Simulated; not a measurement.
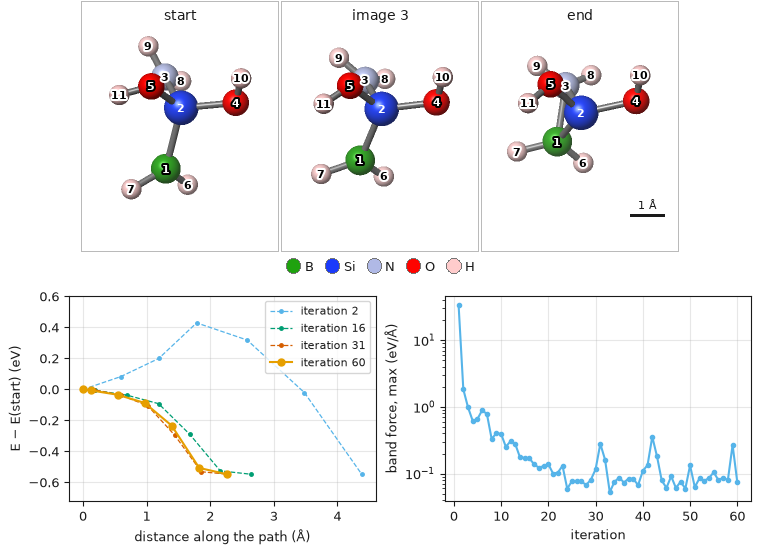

A nudged-elastic-band calculation for BSiNH6O2. Images are numbered from 0 (start) to 6 (end). The plot follows the band through its iterations. A ball-and-stick model, seen from a free direction.

The calculation used an electronic-structure code, RKS PBE-D4/def2-SVP. Run with 5 movable images; climbing image; force threshold 0.05 eV/Å; iteration limit 60; starting path through a guess of the saddle point.

How did the profile develop, and is the result final?

The result isn't final. The band hadn't converged when the run stopped after 60 iterations. The largest component of the band force went from 34 to 0.074 eV/Å. The largest force component is 0.19 eV/Å at the start and 0.24 eV/Å at the end; an end with forces this large is no minimum, and the barrier measured from it can be far off. The first iteration put the highest image at 5.55 eV. No barrier shows: the energy is highest at the start, and the end lies 0.55 eV below the start.

Cost: the PBE-D4/def2-SVP path search behind this (11 atoms in its input) lasted 7 min of wall time on 2 threads of Intel Xeon Platinum 8488C (Sapphire Rapids), with a peak memory of 0.16 GiB. The host was shared, and the program was a development build.
